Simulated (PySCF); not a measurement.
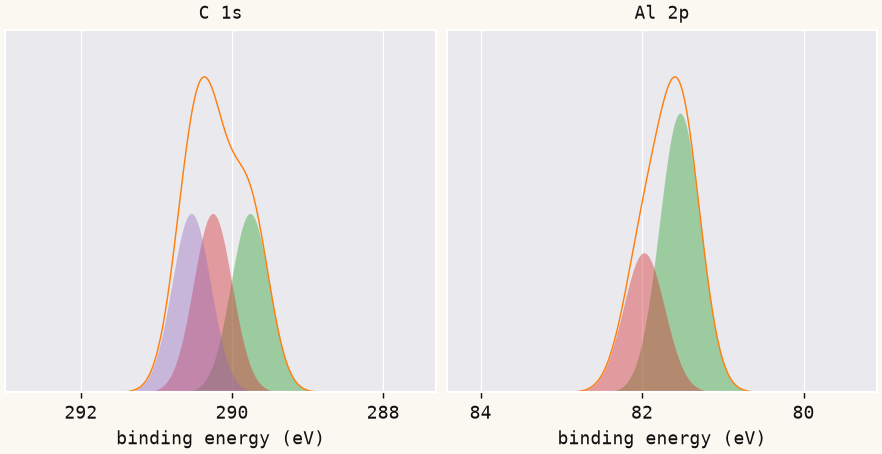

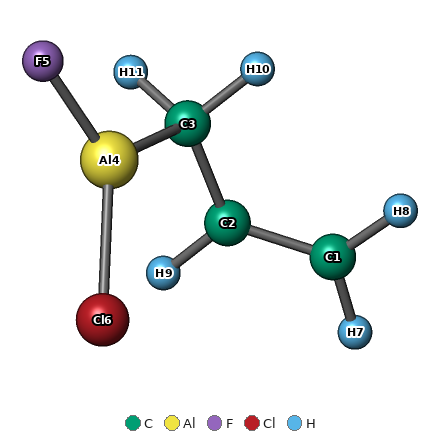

Simulated XPS of C₃H₅AlClF, SMILES C=C[CH2][Al]([F])[Cl], singlet. Vertical core-electron binding energies by ΔSCF (PBE0, pcX-2 on the ionised atom, pcseg-1 elsewhere, spin-free X2C; PySCF, at a PBE0-D3(BJ)/def2-SVP geometry (no frequency check)), gas phase, against the vacuum level. One atom of each kind was ionised; within a panel, areas follow the number of like atoms and 2j + 1 (2p levels are split by first-order spin-orbit coupling, an approximation), each panel is scaled alone, Gaussians of 0.6 eV full width. Only the regions named are shown. Lines closer than the width merge in the curve.

### Which atoms give which peak?

```csv
level,atoms,binding energy (eV)
C 1s,C2,290.5
C 1s,C3,290.3
C 1s,C1,289.8
Al 2p1/2,Al4,82.0
Al 2p3/2,Al4,81.5
```

### How large is the chemical shift across the C 1s region?

0.8 eV, from C1 at 289.8 eV to C2 at 290.5 eV.

Caveats: one conformer of a flexible molecule.

Time and hardware: the PySCF run behind this (11 atoms in its input) took 56 s on one thread of Arm Neoverse V1, with a peak memory of 0.66 GiB. The host was shared with other jobs, which can slow a run.
